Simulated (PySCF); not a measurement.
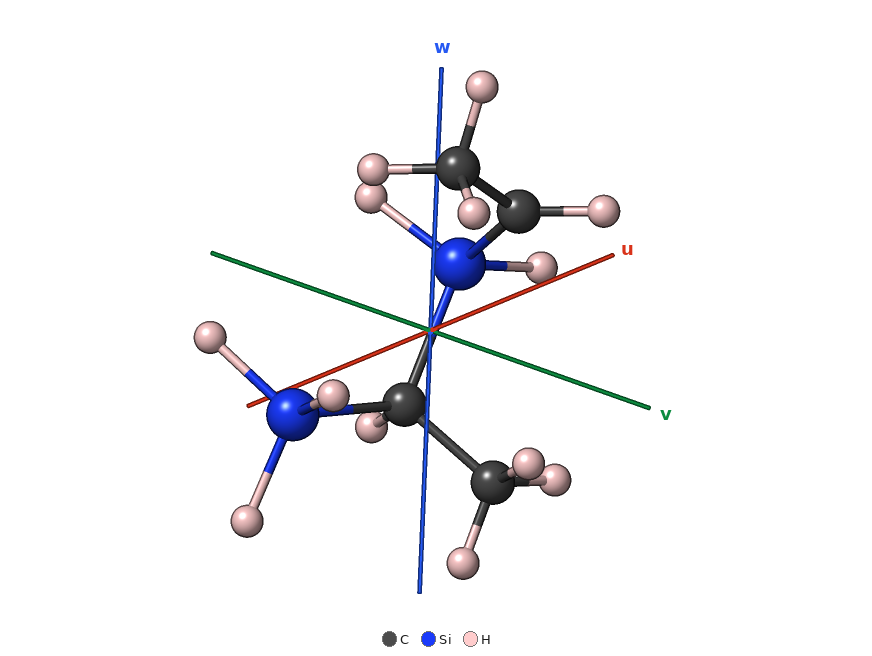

The lines u, v and w are the principal axes of the g tensor. The species is neutral and a spin doublet. Computed geometry: GFN2-xTB optimisation. No frequency run is at hand to confirm it as a minimum. Method: UKS B3LYP, pcH-1 on C H Si, non-relativistic, mean-field spin-orbit, GIAO (PySCF 2.14.0).

Along which axis does g lie farthest from the free-electron value?

Along u: the shift is 657 ppm.

Give the principal values and shifts.

```tsv
axis	g	shift (ppm)
u	2.00298	657
v	2.00276	437
w	2.00220	−119
```

The geometry is semi-empirical. Around Si such bond lengths and angles can be off by a tenth of an ångström or more and by several degrees, and values that hang on the shape move with them.

Cost: the PySCF run behind this (19 atoms in its input) took 95 s of wall time on one thread of Arm Neoverse V1, with a peak memory of 0.98 GiB. The host was shared, so the time is rough.
